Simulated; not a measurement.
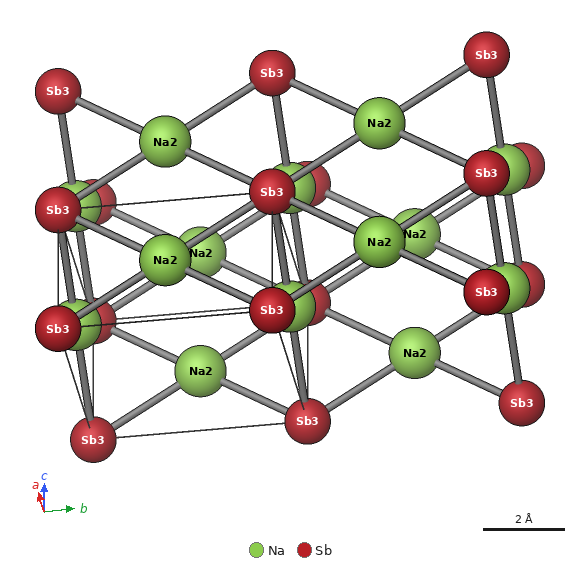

Crystalline Na2Sb (a generated structure, set up in P4/mmm), before the relaxation. Style: ball-and-stick. Shown: the cell of the calculation, repeated 1 × 2 × 2 with one cell outlined, from a free direction.

The calculation used an electronic-structure code, DFT PBE, scalar-relativistic, plane waves, PAW.

The input:
```yaml
crystal:
  lattice:
    - [5.4114708, 0.0, 0.0]
    - [0.0, 5.4114708, 0.0]
    - [0.0, 0.0, 3.4569058]
  atoms:
    - { symbol: Na, position: [0.5, 0.0, 0.5] }
    - { symbol: Na, position: [0.0, 0.5, 0.5] }
    - { symbol: Sb, position: [0.0, 0.0, 0.0] }
basis:
  ecutwfc: 420
kpoints:
  mp_grid: { grid: [10, 10, 14] }
hamiltonian:
  xc: pbe
scf:
  occupations: { method: fermi_dirac, width: 0.15 }
output:
  forces: true
  stress: true
  eigenvalues: true
relax:
  adjacent_minimum: "off"
  f_tol: 0.001
  max_steps: 60
  cell: { stress_tol: 0.01 }
```

Command:
```bash
dft run input.yaml --threads 1 --pin off --max-ram 3072MiB --backend cpu --events-out ev --progress --plain --runs-dir out
```

Question: Where does the relaxation end?

Answer: After 2 accepted moves (3 points after the start) the energy has fallen by 1.2 meV per cell of the calculation. All forces vanish by symmetry, so only the cell relaxes. Pressure: 0.08 GPa at the start and 0.00 GPa at the end. At 1 point the geometry stayed and the basis and grid were re-selected for the new cell (energy shift of less than 0.05 meV per cell of the calculation at most each time). No atom moves by more than 0.005 Å relative to the cell. The volume changes by +0.3 %, with a = b 5.411 → 5.395 Å (−0.3 %), c 3.457 → 3.489 Å (+0.9 %). The space group stays P4/mmm (No. 123).

History of the run:

```
step  E − E(0), meV/atom  pressure, GPa  volume, Å³/atom                      note
   0                0.00           0.08           33.744                          
   1               -0.28           0.03           33.804                          
   2               -0.39           0.00           33.852                          
   3               -0.39           0.00           33.852  same geometry, new basis
```

The structure at the end:

```
Na Sb
1.0
     5.39487    0.00000    0.00000
     0.00000    5.39487    0.00000
     0.00000    0.00000    3.48935
Na Sb
2 1
Direct
  0.50000 0.00000 0.50000
  0.00000 0.50000 0.50000
  0.00000 0.00000 0.00000
```

The end point in the same view:

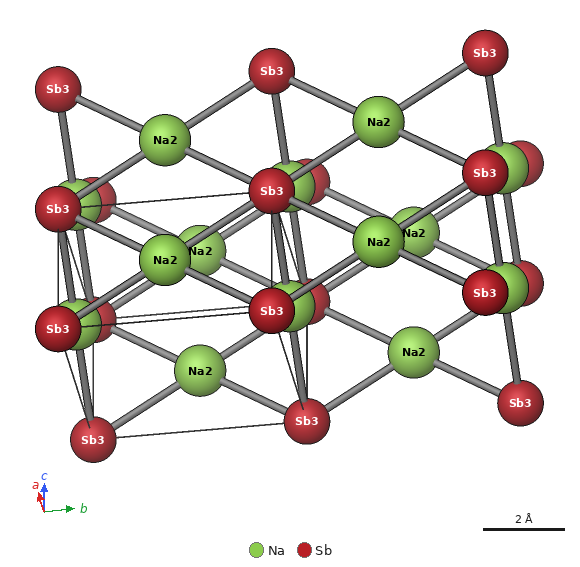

Timing: the PBE cell relaxation behind this (3 atoms in its input) took 69 s on one thread of Arm Neoverse V2, with a peak memory of 0.57 GiB. The host was shared with other jobs. The program was a development build.
